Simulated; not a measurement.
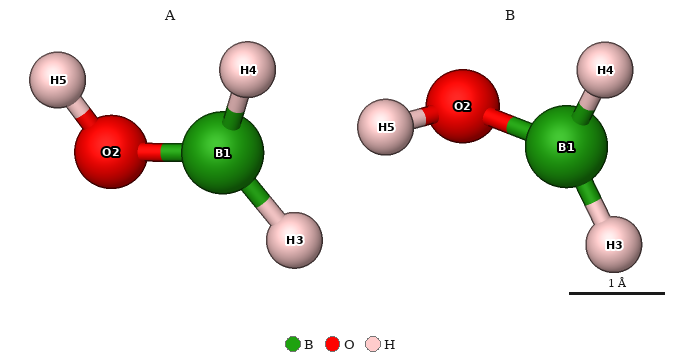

Two geometries of BH$_{3}$O (coarse preliminary run), drawn at one scale. One is the start of a relaxation, the other its converged end. The picture is a ball-and-stick view, seen at a tilt.

These are results of RKS PBE-D4/def2-SVP, not measurements. Settings: force threshold 0.03 eV/Å; at most 200 steps.

**Which of the two is the end point?**

Structure A is the relaxed one. The start comes from a force field. O2 moves most after the best rigid fit: 0.54 Å. Largest moves by element: O 0.54 Å, H 0.52 Å, B 0.08 Å. Among the contacts that change: B1–O2 1.485 → 1.355 Å, B1–H3 1.154 → 1.217 Å, B1–H4 1.167 → 1.223 Å, O2–H5 0.996 → 0.974 Å. Among the angles between lasting bonds that change: B1–O2–H5 101.9° → 112.6°, O2–B1–H4 116.5° → 121.0°, O2–B1–H3 119.9° → 116.0°. Among other motions, groups turn about B1–O2 by about 85°. Over 7 geometry steps the energy falls by 1.068 eV. Largest force component: 4.1 eV/Å at the start, 0.019 eV/Å at the end. The run took roughly 6 core-seconds on a shared host.
